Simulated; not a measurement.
**Geometry relaxation of BN₂H₇O (part 1 of 2)**

- system: BN₂H₇O
- method: RKS BLYP-D4/def2-SVP

The input holds or restrains some coordinates. It belongs to a series of runs on one base structure; here: pulled along the bonds that form and break, towards end B. Figures and captions count atoms from 1; the log counts them from 0 in places.

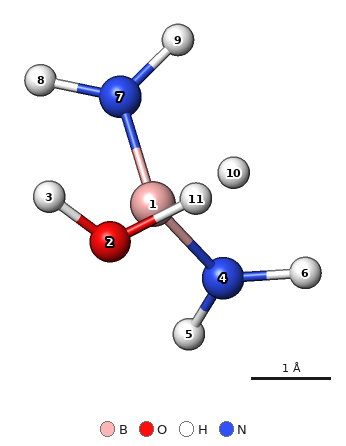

Figure 1. The structure as given in the input (ball-and-stick view, seen at a tilt; atoms are numbered from 1 in the order of the input).

Results in brief

```json
{"quantity": "outcome", "value": "converged under the restraints of the input"}
{"quantity": "total energy", "value": "−5813.2670 eV"}
{"quantity": "mean-field energy", "value": "−5812.9412 eV"}
{"quantity": "largest force (length of the vector) at the end, held atoms and coordinates included", "value": "0.663 eV/Å"}
{"quantity": "hardware", "value": "2 threads of Intel Xeon @ 2.50GHz (Skylake/Cascade Lake), 12 GiB of memory available, shared host"}
{"quantity": "wall time", "value": "23 s (CPU time 43 s)"}
{"quantity": "peak memory", "value": "0.16 GiB"}
```

The input
```yaml
crystal:
  periodic: [false, false, false]
  atoms:
    - { symbol: B, position_ang: [0.0, 0.0, 0.0] }
    - { symbol: O, position_ang: [0.0, 0.0, 1.76] }
    - { symbol: H, position_ang: [-0.9095, -0.2814, 2.0971] }
    - { symbol: "N", position_ang: [1.3423, 0.0, -0.775] }
    - { symbol: H, position_ang: [1.8089, -0.9179, -1.0268] }
    - { symbol: H, position_ang: [1.7937, 0.9179, -1.0532] }
    - { symbol: "N", position_ang: [-1.3423, 0.0, -0.775] }
    - { symbol: H, position_ang: [-2.0112, -0.8164, -0.6764] }
    - { symbol: H, position_ang: [-1.5914, 0.8164, -1.4036] }
    - { symbol: H, position_ang: [0.0668, 1.4124, 0.4698] }
    - { symbol: H, position_ang: [0.0544, 1.1498, 1.3187] }
basis:
  gaussian: { orbitals: def2-SVP }
hamiltonian:
  xc: blyp
  dispersion: d4
relax:
  f_tol: 0.15
  max_steps: 25
  restrain:
    - { distance: [0, 9], at: 1.19, k: 30.0 }
    - { distance: [10, 1], at: 1.01, k: 30.0 }
    - { distance: [0, 1], at: 2.61, k: 30.0 }
    - { distance: [10, 9], at: 1.86, k: 30.0 }
output:
  orbitals: {}
```

Run as:
```bash
dft run input.yaml --threads 2 --pin off --max-ram 3072MiB --backend cpu --events-out ev --progress --plain --runs-dir out
```

Log
```
The last accepted step is kept in [file] (removed where the run ends without a failure and the disk answers)
Engine: dft, x86_64-unknown-linux-gnu
Functional definition: BLYP
  parameter beta = 0.0042
  parameter a = 0.04918
  parameter b = 0.132
  parameter c = 0.2533
  parameter d = 0.349
  exchange = b88_x(beta = beta)
  correlation = lyp_c(a = a, b = b, c = c, d = d)
1047 factors; their error is unknown
mean field evaluation 1: about -5792.3709 eV, gradient 9.3e1 eV
mean field evaluation 2: about -5722.0623 eV, gradient 1.8e2 eV
mean field evaluation 4: about -5808.4417 eV, gradient 2.1e1 eV
mean field evaluation 8: about -5809.2659 eV, gradient 2.9e-1 eV
mean field evaluation 16: about -5809.2277 eV, gradient 2.4e-4 eV
mean field -5809.22774038 eV, -213.4851818229 hartree, gradient 6.6e-5 eV, S^2 0.000000; 0 other end points of the search recorded, 0 dependent functions left out
the calculation of the forces begins
reference -5809.22807417 eV, -213.4851940896 hartree; 17, 17 occupied and 74, 74 virtual orbitals, 1047 factors
relax step   1: F+E_penalty+E_count = -5809.56587850 eV  Δ(F+E_penalty+E_count) = +0.000e0 eV  max|allowed force component| = 3.417e0 eV/Å  E_restraint = 27.08387916 eV  max|allowed force component, restraints' pulls added| = 3.284e1 eV/Å  Δτ_max = 0.0000 Å  (28 SCF iters, accepted)
  distance B 0 - H 9 = 1.4900 Å
  distance H 10 - O 1 = 1.2328 Å
  distance B 0 - O 1 = 1.7600 Å
  distance H 10 - H 9 = 0.8887 Å
these checks for a lower state are left out or cut short: starts, cluster_reference, orbital_swaps, neighbouring_geometries, increment
1047 factors; their error is unknown
mean field -5810.12081579 eV, -213.5180017390 hartree, gradient 1.4e-5 eV, S^2 0.000000; 0 other end points of the search recorded, 0 dependent functions left out
[... from here on the field's lines of each further geometry are left out, up to the last ...]
relax step   2: F+E_penalty+E_count = -5810.45673153 eV  Δ(F+E_penalty+E_count) = -8.909e-1 eV  max|allowed force component| = 3.705e0 eV/Å  E_restraint = 11.63615742 eV  max|allowed force component, restraints' pulls added| = 1.959e1 eV/Å  Δτ_max = 0.1949 Å  (35 SCF iters, accepted)
relax step   3: F+E_penalty+E_count = -5811.44278425 eV  Δ(F+E_penalty+E_count) = -9.861e-1 eV  max|allowed force component| = 2.637e0 eV/Å  E_restraint = 2.54061932 eV  max|allowed force component, restraints' pulls added| = 8.939e0 eV/Å  Δτ_max = 0.1948 Å  (34 SCF iters, accepted)
relax step   4: F+E_penalty+E_count = -5812.01553415 eV  Δ(F+E_penalty+E_count) = -5.727e-1 eV  max|allowed force component| = 1.230e0 eV/Å  E_restraint = 0.04971187 eV  max|allowed force component, restraints' pulls added| = 2.128e0 eV/Å  Δτ_max = 0.1944 Å  (35 SCF iters, accepted)
relax step   5: F+E_penalty+E_count = -5812.51948902 eV  Δ(F+E_penalty+E_count) = -5.040e-1 eV  max|allowed force component| = 1.121e0 eV/Å  E_restraint = 0.02738605 eV  max|allowed force component, restraints' pulls added| = 1.121e0 eV/Å  Δτ_max = 0.1948 Å  (35 SCF iters, accepted)
relax step   6: F+E_penalty+E_count = -5812.84501318 eV  Δ(F+E_penalty+E_count) = -3.255e-1 eV  max|allowed force component| = 1.043e0 eV/Å  E_restraint = 0.01922569 eV  max|allowed force component, restraints' pulls added| = 1.043e0 eV/Å  Δτ_max = 0.1939 Å  (36 SCF iters, accepted)
relax step   7: F+E_penalty+E_count = -5813.05092300 eV  Δ(F+E_penalty+E_count) = -2.059e-1 eV  max|allowed force component| = 9.324e-1 eV/Å  E_restraint = 0.01254299 eV  max|allowed force component, restraints' pulls added| = 9.324e-1 eV/Å  Δτ_max = 0.1948 Å  (29 SCF iters, accepted)
relax step   8: F+E_penalty+E_count = -5813.16729877 eV  Δ(F+E_penalty+E_count) = -1.164e-1 eV  max|allowed force component| = 9.695e-1 eV/Å  E_restraint = 0.01168652 eV  max|allowed force component, restraints' pulls added| = 9.695e-1 eV/Å  Δτ_max = 0.1946 Å  (35 SCF iters, accepted)
relax step   9: F+E_penalty+E_count = -5813.23064813 eV  Δ(F+E_penalty+E_count) = -6.335e-2 eV  max|allowed force component| = 7.600e-1 eV/Å  E_restraint = 0.01244628 eV  max|allowed force component, restraints' pulls added| = 7.600e-1 eV/Å  Δτ_max = 0.1924 Å  (29 SCF iters, accepted)
relax step  10: F+E_penalty+E_count = -5813.25825283 eV  Δ(F+E_penalty+E_count) = -2.760e-2 eV  max|allowed force component| = 6.693e-1 eV/Å  E_restraint = 0.01223385 eV  max|allowed force component, restraints' pulls added| = 4.474e-1 eV/Å  Δτ_max = 0.1164 Å  (30 SCF iters, accepted)
relax step  11: F+E_penalty+E_count = -5813.23817623 eV  Δ(F+E_penalty+E_count) = +2.008e-2 eV  max|allowed force component| = 8.391e-1 eV/Å  E_restraint = 0.00871117 eV  max|allowed force component, restraints' pulls added| = 3.837e-1 eV/Å  Δτ_max = 0.1998 Å  (35 SCF iters, rejected (line search))
relax step  12: F+E_penalty+E_count = -5813.26091414 eV  Δ(F+E_penalty+E_count) = -2.661e-3 eV  max|allowed force component| = 5.952e-1 eV/Å  E_restraint = 0.01031220 eV  max|allowed force component, restraints' pulls added| = 3.783e-1 eV/Å  Δτ_max = 0.0761 Å  (30 SCF iters, accepted)
the calculation of the forces begins
reference -5812.94120961 eV, -213.6216493000 hartree; 17, 17 occupied and 74, 74 virtual orbitals, 1047 factors
relax step  13: F+E_penalty+E_count = -5813.26664638 eV  Δ(F+E_penalty+E_count) = -5.732e-3 eV  max|allowed force component| = 5.576e-1 eV/Å  E_restraint = 0.01011819 eV  max|allowed force component, restraints' pulls added| = 8.824e-2 eV/Å  Δτ_max = 0.0701 Å  (29 SCF iters, accepted)
  distance B 0 - H 9 = 1.2019 Å
  distance H 10 - O 1 = 0.9908 Å
  distance B 0 - O 1 = 2.6219 Å
  distance H 10 - H 9 = 1.8648 Å
1047 factors; their error is unknown
mean field evaluation 128: about -5812.9409 eV, gradient 5.0e-5 eV
```

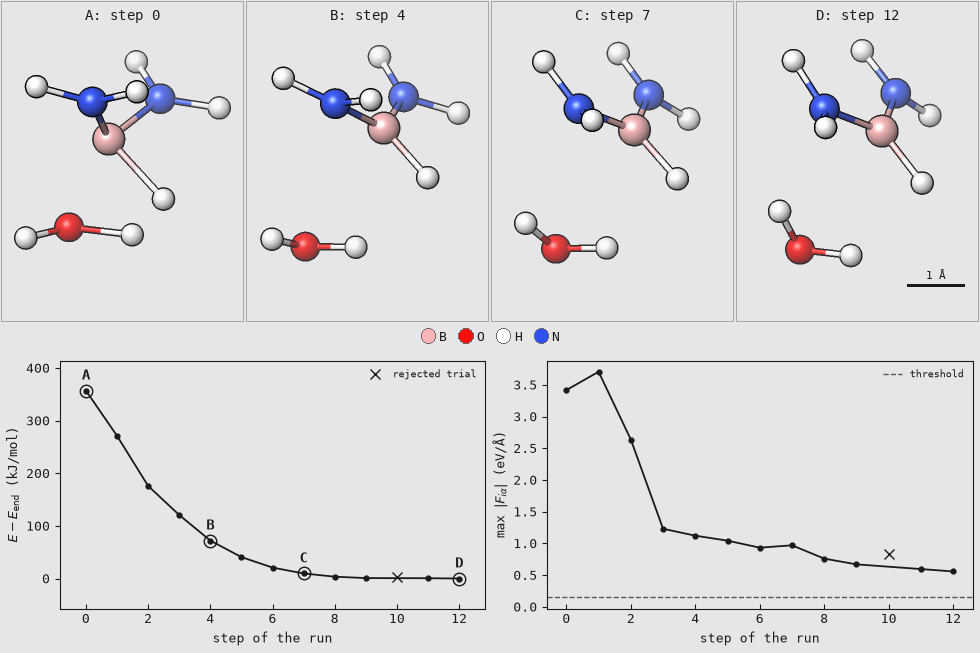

Figure 2. Frames of the restrained relaxation (ball-and-stick view, seen at a tilt) above the curves, on which the letters mark them (the first geometry is step 0 here and step 1 in the log).

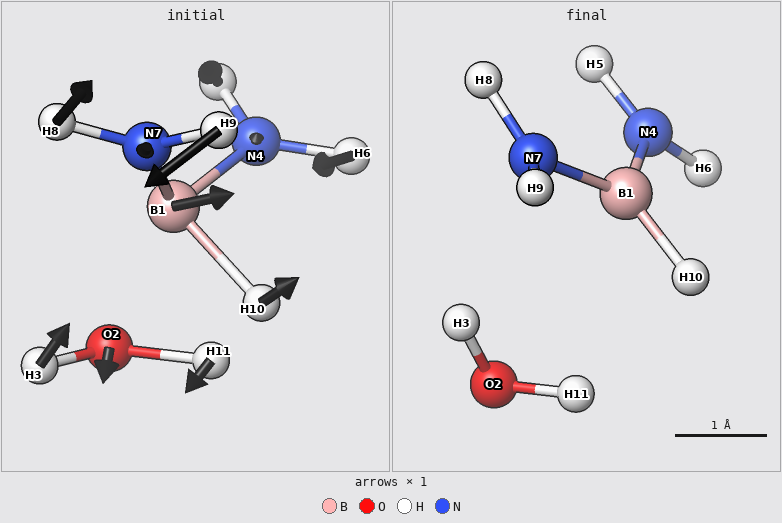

Figure 3. Before (left) and after (right) the restrained relaxation, at one scale (ball-and-stick view, seen at a tilt). The black arrows give the displacements, at true length. H9 moves most after the best rigid fit: 1.05 Å. Largest moves by element: H 1.05 Å, B 0.75 Å, O 0.42 Å, N 0.21 Å. Among the contacts that change: B1–H10 1.490 → 1.202 Å, O2–H11 1.233 → 0.991 Å, B1–N4 1.550 → 1.414 Å, B1–N7 1.550 → 1.437 Å. Among the angles that change: N4–B1–H10 96.8° → 118.6°, N7–B1–H10 101.3° → 118.2°, H3–O2–H11 114.8° → 99.4°. Over 12 geometry steps the energy falls by 357.1 kJ/mol. Largest force component: 3.4 eV/Å at the start, 0.56 eV/Å at the end. The line search rejected the trial step at point 10 (counted from 0) and went back. (Atoms are counted from 1 in the order of the input.)

```
mean field -5812.94088713 eV, -213.6216374491 hartree, gradient 2.4e-5 eV, S^2 0.000000; 1 other end points of the search recorded, 0 dependent functions left out
the calculation of the forces begins
reference -5812.94120961 eV, -213.6216493000 hartree; 17, 17 occupied and 74, 74 virtual orbitals, 1047 factors
Total energy: -5813.26696886 eV, -213.6336207316 hartree
Atom 0 at     0.056362     0.580596    -0.467314 Å, force     0.097632    -0.313828    -0.398363 eV/Å
Atom 1 at    -0.136638     0.197389     2.119258 Å, force    -0.040346     0.490140     0.180863 eV/Å
Atom 2 at    -0.826194    -0.175012     1.528949 Å, force     0.024412    -0.065903    -0.012237 eV/Å
Atom 3 at     1.269401    -0.018710    -0.879301 Å, force     0.019957    -0.026245    -0.062981 eV/Å
Atom 4 at     1.333003    -0.978962    -1.220082 Å, force     0.012282    -0.016347     0.016246 eV/Å
Atom 5 at     2.173894     0.368613    -0.615246 Å, force    -0.017993     0.016552    -0.015745 eV/Å
Atom 6 at    -1.223814    -0.056189    -0.607161 Å, force    -0.030698     0.067040    -0.018812 eV/Å
Atom 7 at    -1.357771    -0.935458    -1.110217 Å, force     0.016578    -0.012825     0.014879 eV/Å
Atom 8 at    -2.081545     0.490026    -0.544984 Å, force    -0.052440     0.014125    -0.029716 eV/Å
Atom 9 at     0.089763     1.694055    -0.016062 Å, force    -0.022356     0.404855    -0.033566 eV/Å
Atom 10 at    -0.084761     1.114453     1.747761 Å, force    -0.007028    -0.557564     0.359433 eV/Å
Dipole moment:    -0.152784    -0.134462    -0.507643 e Å
```

Trajectory as extended XYZ (Å, eV, eV/Å), 10 of the 13 frames kept, from step=1 to step=13
```
11
Properties=species:S:1:pos:R:3:forces:R:3 step=1 energy=-5809.56588
B     0.0000    0.0000    0.0000    0.2418   3.4166  -1.9490
O     0.0000    0.0000    1.7600   -1.1128  -2.9956   0.4866
H    -0.9095   -0.2814    2.0971    1.0666   0.3680  -0.3808
N     1.3423    0.0000   -0.7750   -1.0070  -0.8098   1.1903
H     1.8089   -0.9179   -1.0268   -0.4737   1.5289   0.0297
H     1.7937    0.9179   -1.0532   -0.3987  -1.6223   0.6434
N    -1.3423    0.0000   -0.7750    0.7078  -1.2532   1.6157
H    -2.0112   -0.8164   -0.6764    0.5691   1.4690  -0.3605
H    -1.5914    0.8164   -1.4036    0.4040  -1.5315   0.8190
H     0.0668    1.4124    0.4698    0.2407   1.9112  -2.1671
H     0.0544    1.1498    1.3187   -0.2378  -0.4812   0.0728
```
